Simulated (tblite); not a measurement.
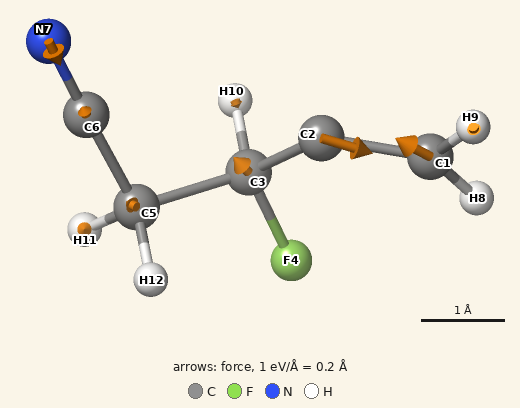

Starting geometry of C₅H₅FN (multiplicity 2) with the computed forces as orange arrows. Style: ball-and-stick. Shown from a free direction.

The calculation used tblite 0.8.0, GFN2-xTB geometry optimisation, gas phase. 

**What follows when this structure is relaxed?**

It isn't relaxed: the largest force vector, on C2, is 3.43 eV/Å. The final displacements have little in common with the starting forces (cosine between the two patterns 0.19). The atom that moves furthest after the best rigid fit is H8 (0.62 Å). Largest moves by element: H 0.62 Å, F 0.34 Å, C 0.33 Å, N 0.15 Å. Near-neighbour distances that change, for instance: C1–C2 1.337 → 1.289 Å, C3–F4 1.377 → 1.411 Å, C5–C6 1.469 → 1.440 Å, C5–H11 1.116 → 1.094 Å. Among the angles between lasting bonds that change: C1–C2–C3 124.3° → 143.7°, C2–C1–H9 115.6° → 122.1°, F4–C3–H10 110.6° → 104.9°. Groups turn about C2–C3 by about 30°. Over 77 geometry steps the energy falls by 32.8 kJ/mol. The run took 0.35 s on 1 thread of Arm Neoverse V1 (shared host).
